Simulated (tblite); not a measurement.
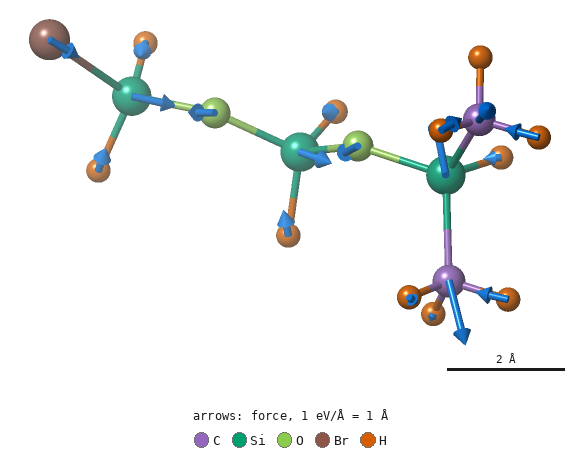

Starting geometry of C$_{2}$H$_{11}$BrO$_{2}$Si$_{3}$ with the computed forces as blue arrows. A ball-and-stick model, seen at a tilt.

Theory: tblite 0.8.0, GFN2-xTB geometry optimisation, gas phase. 

> Is this structure relaxed? If not, where do the atoms go?

It isn't relaxed: the largest force vector, on a Si atom, is 1.66 eV/Å. The final displacements have little in common with the starting forces (cosine between the two patterns 0.22). The Br atom moves most after the best rigid fit: 3.80 Å. By element the largest moves are Br 3.80 Å, H 3.29 Å, Si 1.65 Å, O 1.44 Å, C 1.36 Å. Some distances before and after: O–Si 1.655 → 1.598 Å, C–Si 1.846 → 1.895 Å, H–Si 1.485 → 1.454 Å, H–Si 1.492 → 1.468 Å. Bond angles that change, for instance: Si–O–Si 139.6° → 159.9°, Si–O–Si 138.0° → 151.4°, H–Si–H 109.3° → 119.3°. Among other motions, groups turn about O–Si by about 125°, O–Si by about 125°, O–Si by about 110°. After 218 geometry steps the energy has fallen by 0.547 eV.

The GFN2-xTB geometry optimisation behind this (19 atoms in its input) took 2.8 s (wall time) on one thread of Arm Neoverse V1, with a peak memory of 0.18 GiB. The host was shared with other jobs, which can slow a run.
